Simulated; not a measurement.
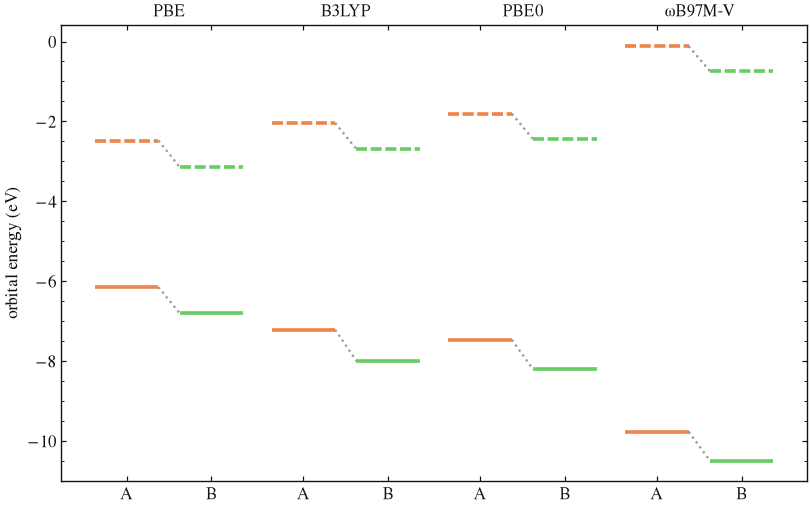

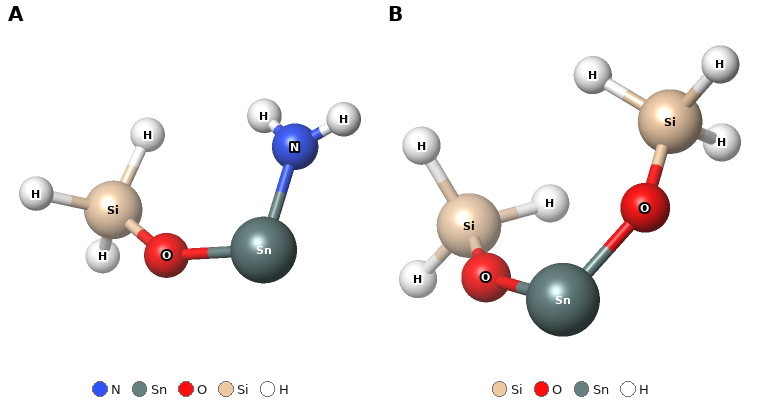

One change: A, SnSiNH₅O (SMILES [NH2][Sn][O][SiH3]), becomes B, SnSi₂H₆O₂ (SMILES [SiH3][O][Sn][O][SiH3]). NH₂ on Sn is replaced by SiH₃O (bound through O). HOMO (solid) and LUMO (dashed) computed in def2-TZVPP at PBE0-D4/def2-TZVP geometries, both minima by their frequencies, gas phase.

Question: What does the change do to HOMO and LUMO?

Answer: PBE: the HOMO falls by 0.65 eV, the LUMO falls by 0.66 eV, and the separation goes from 3.67 to 3.66 eV. B3LYP: the HOMO falls by 0.78 eV, the LUMO falls by 0.65 eV, and the separation goes from 5.18 to 5.31 eV. PBE0: the HOMO falls by 0.75 eV, the LUMO falls by 0.64 eV, and the separation goes from 5.66 to 5.77 eV. ωB97M-V: the HOMO falls by 0.72 eV, the LUMO falls by 0.63 eV, and the separation goes from 9.66 to 9.75 eV.

Question: Do the functionals agree on the effect?

Answer: They agree on the direction for both levels; the HOMO shift lies between −0.78 and −0.65 eV and the LUMO shift between −0.66 and −0.63 eV, while the separations themselves differ by up to 6.1 eV between functionals.

Known limits of this run: core potentials past krypton; spin-orbit coupling is left out, and with Sn it can shift these values; one conformer of each flexible molecule.
